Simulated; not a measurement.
**C$_{2}$H$_{10}$OSi: molecular dynamics**

- system: C$_{2}$H$_{10}$OSi
- method: RKS PBE0-D4/def2-SVP

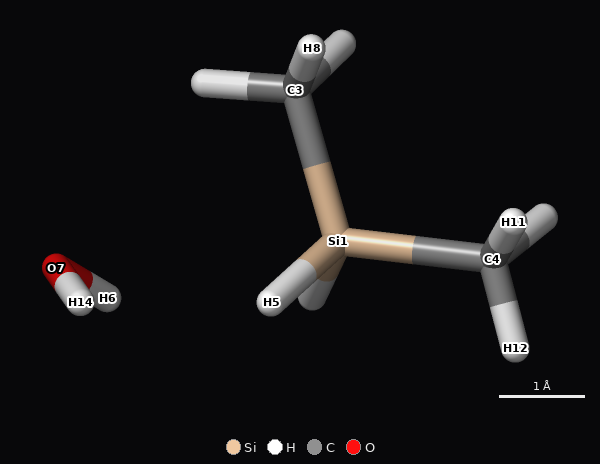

**Figure 1.** The input geometry (stick view, seen at a tilt; atoms are numbered from 1 in the order of the input).

### What the run reported

| quantity | value |
| --- | --- |
| outcome | refused by the program |
| hardware | 8 threads of Intel Xeon @ 2.50GHz, 180 GiB of memory available, shared host |

### What went wrong

A setting was made wrong on purpose: pressure on a molecule. The program refused the input: “invalid value for `basis.gaussian`: such a run doesn't read md.pressure; remove what it names”

### Input
```yaml
crystal:
  periodic: [false, false, false]
  atoms:
    - {symbol: Si, position_ang: [-0.047197, 0.235287, -0.354522]}
    - {symbol: H, position_ang: [1.424862, 0.285732, -0.610246]}
    - {symbol: C, position_ang: [-0.461522, -1.274192, 0.661474]}
    - {symbol: C, position_ang: [-0.952268, 0.266620, -1.990746]}
    - {symbol: H, position_ang: [-0.385452, 1.472088, 0.414031]}
    - {symbol: H, position_ang: [2.368720, 0.706409, 1.591166]}
    - {symbol: O, position_ang: [1.891528, 0.789864, 2.420953]}
    - {symbol: H, position_ang: [-1.530748, -1.313185, 0.884248]}
    - {symbol: H, position_ang: [0.087390, -1.252189, 1.605328]}
    - {symbol: H, position_ang: [-0.194255, -2.189469, 0.127409]}
    - {symbol: H, position_ang: [-2.034123, 0.265883, -1.835707]}
    - {symbol: H, position_ang: [-0.694409, 1.157685, -2.567409]}
    - {symbol: H, position_ang: [-0.697697, -0.610062, -2.591641]}
    - {symbol: H, position_ang: [1.225171, 1.459528, 2.245759]}
basis:
  gaussian: {orbitals: def2-SVP}
hamiltonian: {xc: pbe0, dispersion: d4}
md: {n_steps: 30, timestep: 0.5, temperature: 500, ensemble: npt_langevin, seed: 392, pressure: 1.0, initial_velocities: maxwell_boltzmann}
```

Launched with:
```bash
dft run in.yaml --threads 8 --pin off --events-out ev --progress --plain --max-ram 19148MiB
```

### Log
```
Error: invalid value for `basis.gaussian`: such a run doesn't read md.pressure; remove what it names
```

Run time: the run behind this (14 atoms in its input) lasted 0.05 s of wall time on 8 threads of Intel Xeon at 2.5 GHz. The machine was shared with other jobs. The program was a development build.
